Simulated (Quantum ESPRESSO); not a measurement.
# Relaxation of cell and atoms, with input and output: Ta (part 1 of 2)

The run: relaxation of cell and atoms of Ta (Im-3m, 1 atom in the cell). Method and program: Kohn-Sham DFT of a periodic cell, PBE, SSSP 1.3 efficiency PBE, no spin polarisation (Quantum ESPRESSO 7.5).

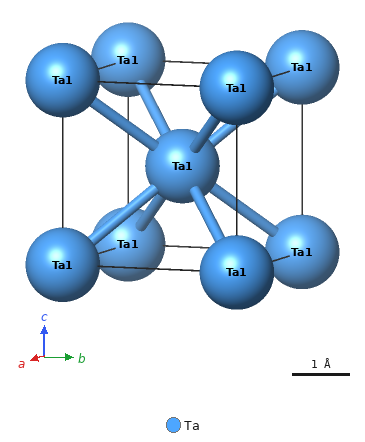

The structure (ball-and-stick view of the cell 2 times as large as that of the calculation, set on its symmetry axes, seen slightly off an axis; atoms are numbered from 1 in the order of the input).

## Input
```
&CONTROL
  calculation = 'vc-relax'
  prefix = 'pwscf'
  outdir = './tmp'
  pseudo_dir = './pseudo'
  tprnfor = .true.
  tstress = .true.
  disk_io = 'low'
  nstep = 40
  forc_conv_thr = 0.0004
  etot_conv_thr = 1d-05
/
&SYSTEM
  ibrav = 0
  nat = 1
  ntyp = 1
  ecutwfc = 55
  ecutrho = 440
  nbnd = 12
  occupations = 'smearing'
  smearing = 'gaussian'
  degauss = 0.00734986
/
&ELECTRONS
  conv_thr = 2d-10
  electron_maxstep = 120
  mixing_beta = 0.5
/
&IONS
  ion_dynamics = 'bfgs'
/
&CELL
  cell_dynamics = 'bfgs'
  press = 106
  press_conv_thr = 0.3
/
ATOMIC_SPECIES
Ta   180.9479 Ta_pbe_v1.uspp.F.UPF
CELL_PARAMETERS angstrom
  -1.6515000000    1.6515000000    1.6515000000
   1.6515000000   -1.6515000000    1.6515000000
   1.6515000000    1.6515000000   -1.6515000000
ATOMIC_POSITIONS crystal
Ta     0.0000000000    0.0000000000    0.0000000000
K_POINTS automatic
23 23 23 0 0 0
```

Hardware: 1 thread of Intel Xeon @ 2.50GHz (Skylake/Cascade Lake), 96 GiB of memory available, shared host.

Launched with:
```bash
OMP_NUM_THREADS=1 pw.x -in pw.in > pw.out
```

## Output
```
This program is part of the open-source Quantum ESPRESSO suite
     for quantum simulation of materials; please cite
         "P. Giannozzi et al., J. Phys.:Condens. Matter 21 395502 (2009);
         "P. Giannozzi et al., J. Phys.:Condens. Matter 29 465901 (2017);
         "P. Giannozzi et al., J. Chem. Phys. 152 154105 (2020);
          URL
     in publications or presentations arising from this work. More details at

     Message from routine setup:
     using ibrav=0 with symmetry is DISCOURAGED, use correct ibrav instead

     G-vector sticks info
     --------------------
     sticks:   dense  smooth     PW     G-vecs:    dense   smooth      PW
     Sum         969     483    165                19069     6699    1289

     Using Slab Decomposition

     bravais-lattice index     =            0
     lattice parameter (alat)  =       5.4055  a.u.
     unit-cell volume          =     121.5885 (a.u.)^3
     number of atoms/cell      =            1
     number of atomic types    =            1
     number of electrons       =        13.00
     number of Kohn-Sham states=           12
     kinetic-energy cutoff     =      55.0000  Ry
     charge density cutoff     =     440.0000  Ry
     scf convergence threshold =      2.0E-10
     mixing beta               =       0.5000
     number of iterations used =            8  plain     mixing
     energy convergence thresh.=      1.0E-05
     force convergence thresh. =      4.0E-04
     press convergence thresh. =      3.0E-01
     Exchange-correlation= SLA  PW   PBE  PBE
                           (   1   4   3   4   0   0   0)
     nstep                     =           40

     celldm(1)=   5.405527  celldm(2)=   0.000000  celldm(3)=   0.000000
     celldm(4)=   0.000000  celldm(5)=   0.000000  celldm(6)=   0.000000

     crystal axes: (cart. coord. in units of alat)
               a(1) = (  -0.577350   0.577350   0.577350 )
               a(2) = (   0.577350  -0.577350   0.577350 )
               a(3) = (   0.577350   0.577350  -0.577350 )

     reciprocal axes: (cart. coord. in units 2 pi/alat)
               b(1) = ( -0.000000  0.866025  0.866025 )
               b(2) = (  0.866025 -0.000000  0.866025 )
               b(3) = (  0.866025  0.866025  0.000000 )

     PseudoPot. # 1 for Ta read from file:
     Ta_pbe_v1.uspp.F.UPF
     Pseudo is Ultrasoft + core correction, Zval = 13.0
     Generated by new atomic code, or converted to UPF format
     Using radial grid of  921 points,  7 beta functions with:
                l(1) =   0
                l(2) =   0
                l(3) =   1
                l(4) =   1
                l(5) =   2
                l(6) =   2
                l(7) =   3
     Q(r) pseudized with  6 coefficients,  rinner =    1.300   1.300   1.300
                                                       1.300   1.300   1.300
                                                       1.300

     atomic species   valence    mass     pseudopotential
     Ta               13.00   180.94790     Ta( 1.00)

     48 Sym. Ops., with inversion, found

   Cartesian axes

     site n.     atom                  positions (alat units)
         1        Ta     tau(   1) = (   0.0000000   0.0000000   0.0000000  )

     number of k points=   364  Gaussian smearing, width (Ry)=  0.0073

     Number of k-points >= 100: set verbosity='high' to print them.

     Dense  grid:    19069 G-vectors     FFT dimensions: (  40,  40,  40)

     Smooth grid:     6699 G-vectors     FFT dimensions: (  25,  25,  25)

     Initial potential from superposition of free atoms

     starting charge      12.9989, renormalised to      13.0000

     negative rho (up, down):  9.499E-02 0.000E+00
     Starting wfcs are   13 randomized atomic wfcs

     Self-consistent Calculation

     iteration #  1     ecut=    55.00 Ry     beta= 0.50
     Davidson diagonalization with overlap
     ethr =  1.00E-02,  avg # of iterations =  3.9

     Threshold (ethr) on eigenvalues was too large:
     Diagonalizing with lowered threshold

     Davidson diagonalization with overlap
     ethr =  1.78E-04,  avg # of iterations =  1.8

     negative rho (up, down):  9.750E-02 0.000E+00

     total energy              =    -141.88032169 Ry
     estimated scf accuracy    <       0.02403107 Ry

     iteration #  2     ecut=    55.00 Ry     beta= 0.50
     Davidson diagonalization with overlap
     ethr =  1.85E-04,  avg # of iterations =  1.9

     negative rho (up, down):  9.945E-02 0.000E+00

     total energy              =    -141.88228568 Ry
     estimated scf accuracy    <       0.00177304 Ry

     iteration #  3     ecut=    55.00 Ry     beta= 0.50
     Davidson diagonalization with overlap
     ethr =  1.36E-05,  avg # of iterations =  2.4

     negative rho (up, down):  1.006E-01 0.000E+00

     total energy              =    -141.88247944 Ry
     estimated scf accuracy    <       0.00013146 Ry

     iteration #  4     ecut=    55.00 Ry     beta= 0.50
     Davidson diagonalization with overlap
     ethr =  1.01E-06,  avg # of iterations =  1.5

     negative rho (up, down):  1.005E-01 0.000E+00

     total energy              =    -141.88248392 Ry
     estimated scf accuracy    <       0.00000190 Ry

     iteration #  5     ecut=    55.00 Ry     beta= 0.50
     Davidson diagonalization with overlap
     ethr =  1.46E-08,  avg # of iterations =  1.0

     negative rho (up, down):  1.005E-01 0.000E+00

     total energy              =    -141.88248383 Ry
     estimated scf accuracy    <       0.00000035 Ry

     iteration #  6     ecut=    55.00 Ry     beta= 0.50
     Davidson diagonalization with overlap
     ethr =  2.67E-09,  avg # of iterations =  2.0

     negative rho (up, down):  1.005E-01 0.000E+00

     total energy              =    -141.88248391 Ry
     estimated scf accuracy    <          5.8E-09 Ry

     iteration #  7     ecut=    55.00 Ry     beta= 0.50
     Davidson diagonalization with overlap
     ethr =  4.45E-11,  avg # of iterations =  1.0

     negative rho (up, down):  1.005E-01 0.000E+00

     total energy              =    -141.88248390 Ry
     estimated scf accuracy    <          3.7E-09 Ry

     iteration #  8     ecut=    55.00 Ry     beta= 0.50
     Davidson diagonalization with overlap
     ethr =  2.86E-11,  avg # of iterations =  2.0

     negative rho (up, down):  1.005E-01 0.000E+00

     End of self-consistent calculation

     Number of k-points >= 100: set verbosity='high' to print the bands.

     the Fermi energy is    18.6043 ev

!    total energy              =    -141.88248390 Ry
     estimated scf accuracy    <          3.0E-11 Ry
     smearing contrib. (-TS)   =      -0.00043742 Ry
     internal energy E=F+TS    =    -141.88204648 Ry

     The total energy is F=E-TS. E is the sum of the following terms:
     one-electron contribution =     -15.21388806 Ry
     hartree contribution      =      14.13721980 Ry
     xc contribution           =     -42.27068257 Ry
     ewald contribution        =     -98.53469565 Ry

     convergence has been achieved in   8 iterations

     negative rho (up, down):  1.005E-01 0.000E+00

     Forces acting on atoms (cartesian axes, Ry/au):

     atom    1 type  1   force =     0.00000000    0.00000000    0.00000000

     Total force =     0.000000     Total SCF correction =     0.000000

     Computing stress (Cartesian axis) and pressure

     negative rho (up, down):  1.005E-01 0.000E+00
          total   stress  (Ry/bohr**3)                   (kbar)     P=       28.22
   0.00019181  -0.00000000  -0.00000000           28.22       -0.00       -0.00
  -0.00000000   0.00019181  -0.00000000           -0.00       28.22       -0.00
  -0.00000000  -0.00000000   0.00019181           -0.00       -0.00       28.22

     BFGS Geometry Optimization
     Energy error            =      2.6E-03 Ry
     Gradient error          =      0.0E+00 Ry/Bohr
     Cell gradient error     =      7.8E+01 kbar

     number of scf cycles    =   1
     number of bfgs steps    =   0

     enthalpy           new  =    -141.7948705065 Ry

     new trust radius        =       0.0291527723 bohr
     new conv_thr            =       0.0000000002 Ry

     new unit-cell volume =    116.83002 a.u.^3 (    17.31242 Ang^3 )
     density =     17.35581 g/cm^3

CELL_PARAMETERS (angstrom)
  -1.629668565   1.629668565   1.629668565
   1.629668565  -1.629668565   1.629668565
   1.629668565   1.629668565  -1.629668565

ATOMIC_POSITIONS (crystal)
Ta               0.0000000000        0.0000000000        0.0000000000

     NEW-OLD atomic charge density approx. for the potential
     New effective cutoffs (rho, wfc):  451.64   56.48

     negative rho (up, down):  1.004E-01 0.000E+00

     Self-consistent Calculation

     iteration #  1     ecut=    55.00 Ry     beta= 0.50
     Davidson diagonalization with overlap
     ethr =  1.00E-06,  avg # of iterations =  4.5

     negative rho (up, down):  1.003E-01 0.000E+00

     total energy              =    -141.88015096 Ry
     estimated scf accuracy    <       0.00006330 Ry

     iteration #  2     ecut=    55.00 Ry     beta= 0.50
     Davidson diagonalization with overlap
     ethr =  4.87E-07,  avg # of iterations =  1.9

     negative rho (up, down):  1.003E-01 0.000E+00

     total energy              =    -141.88015645 Ry
     estimated scf accuracy    <       0.00000391 Ry

     iteration #  3     ecut=    55.00 Ry     beta= 0.50
     Davidson diagonalization with overlap
     ethr =  3.01E-08,  avg # of iterations =  1.9

     negative rho (up, down):  1.002E-01 0.000E+00

     total energy              =    -141.88015680 Ry
     estimated scf accuracy    <       0.00000024 Ry

     iteration #  4     ecut=    55.00 Ry     beta= 0.50
     Davidson diagonalization with overlap
     ethr =  1.82E-09,  avg # of iterations =  1.0

     negative rho (up, down):  1.002E-01 0.000E+00

     total energy              =    -141.88015681 Ry
     estimated scf accuracy    <          1.9E-09 Ry

     iteration #  5     ecut=    55.00 Ry     beta= 0.50
     Davidson diagonalization with overlap
     ethr =  1.43E-11,  avg # of iterations =  2.0

     negative rho (up, down):  1.002E-01 0.000E+00

     total energy              =    -141.88015681 Ry
     estimated scf accuracy    <          2.4E-10 Ry

     iteration #  6     ecut=    55.00 Ry     beta= 0.50
     Davidson diagonalization with overlap
     ethr =  1.82E-12,  avg # of iterations =  2.0

     negative rho (up, down):  1.002E-01 0.000E+00

     End of self-consistent calculation

     Number of k-points >= 100: set verbosity='high' to print the bands.

     the Fermi energy is    19.4597 ev

!    total energy              =    -141.88015681 Ry
     estimated scf accuracy    <          2.2E-11 Ry
     smearing contrib. (-TS)   =      -0.00043912 Ry
     internal energy E=F+TS    =    -141.87971769 Ry

     The total energy is F=E-TS. E is the sum of the following terms:
     one-electron contribution =     -13.38216578 Ry
     hartree contribution      =      13.68093237 Ry
     xc contribution           =     -42.32379398 Ry
     ewald contribution        =     -99.85469030 Ry

     convergence has been achieved in   6 iterations

     negative rho (up, down):  1.002E-01 0.000E+00

     Forces acting on atoms (cartesian axes, Ry/au):

     atom    1 type  1   force =     0.00000000    0.00000000    0.00000000

     Total force =     0.000000     Total SCF correction =     0.000000

     Computing stress (Cartesian axis) and pressure

     negative rho (up, down):  1.002E-01 0.000E+00
          total   stress  (Ry/bohr**3)                   (kbar)     P=      118.34
   0.00080444   0.00000000   0.00000000          118.34        0.00        0.00
   0.00000000   0.00080444   0.00000000            0.00      118.34        0.00
   0.00000000   0.00000000   0.00080444            0.00        0.00      118.34

     Energy error            =      1.1E-03 Ry
     Gradient error          =      0.0E+00 Ry/Bohr
     Cell gradient error     =      1.2E+01 kbar

     number of scf cycles    =   2
     number of bfgs steps    =   1

     enthalpy           old  =    -141.7948705065 Ry
     enthalpy           new  =    -141.7959722114 Ry

     CASE: enthalpy          _new < enthalpy          _old

     new trust radius        =       0.0038741343 bohr
     new conv_thr            =            2.0E-12 Ry

     new unit-cell volume =    117.45927 a.u.^3 (    17.40567 Ang^3 )
     density =     17.26283 g/cm^3

CELL_PARAMETERS (angstrom)
  -1.632589129   1.632589129   1.632589129
   1.632589129  -1.632589129   1.632589129
   1.632589129   1.632589129  -1.632589129

ATOMIC_POSITIONS (crystal)
Ta               0.0000000000        0.0000000000        0.0000000000

     NEW-OLD atomic charge density approx. for the potential
     New effective cutoffs (rho, wfc):  450.03   56.28

     negative rho (up, down):  1.003E-01 0.000E+00

     Self-consistent Calculation

     iteration #  1     ecut=    55.00 Ry     beta= 0.50
     Davidson diagonalization with overlap
     ethr =  1.00E-06,  avg # of iterations =  2.0

     Threshold (ethr) on eigenvalues was too large:
     Diagonalizing with lowered threshold

     Davidson diagonalization with overlap
     ethr =  9.46E-09,  avg # of iterations =  1.1

     negative rho (up, down):  1.003E-01 0.000E+00

     total energy              =    -141.88063537 Ry
     estimated scf accuracy    <       0.00000115 Ry

     iteration #  2     ecut=    55.00 Ry     beta= 0.50
     Davidson diagonalization with overlap
     ethr =  8.86E-09,  avg # of iterations =  1.9

     negative rho (up, down):  1.003E-01 0.000E+00

     total energy              =    -141.88063547 Ry
     estimated scf accuracy    <       0.00000007 Ry

     iteration #  3     ecut=    55.00 Ry     beta= 0.50
     Davidson diagonalization with overlap
     ethr =  5.68E-10,  avg # of iterations =  1.9

     negative rho (up, down):  1.003E-01 0.000E+00

     total energy              =    -141.88063548 Ry
     estimated scf accuracy    <          4.5E-09 Ry

     iteration #  4     ecut=    55.00 Ry     beta= 0.50
     Davidson diagonalization with overlap
     ethr =  3.47E-11,  avg # of iterations =  1.0

     negative rho (up, down):  1.003E-01 0.000E+00

     total energy              =    -141.88063548 Ry
     estimated scf accuracy    <          2.8E-11 Ry

     iteration #  5     ecut=    55.00 Ry     beta= 0.50
     Davidson diagonalization with overlap
     ethr =  2.15E-13,  avg # of iterations =  2.0

     negative rho (up, down):  1.003E-01 0.000E+00

     total energy              =    -141.88063548 Ry
     estimated scf accuracy    <          3.2E-12 Ry

     iteration #  6     ecut=    55.00 Ry     beta= 0.50
     Davidson diagonalization with overlap
     ethr =  1.00E-13,  avg # of iterations =  1.0

     negative rho (up, down):  1.003E-01 0.000E+00

     End of self-consistent calculation

     Number of k-points >= 100: set verbosity='high' to print the bands.

     the Fermi energy is    19.3426 ev
```

Run time: the PBE cell relaxation behind this needed 3.2 min of wall time on one thread of Intel Xeon Platinum 8259CL (Skylake/Cascade Lake). The machine was shared with other jobs.
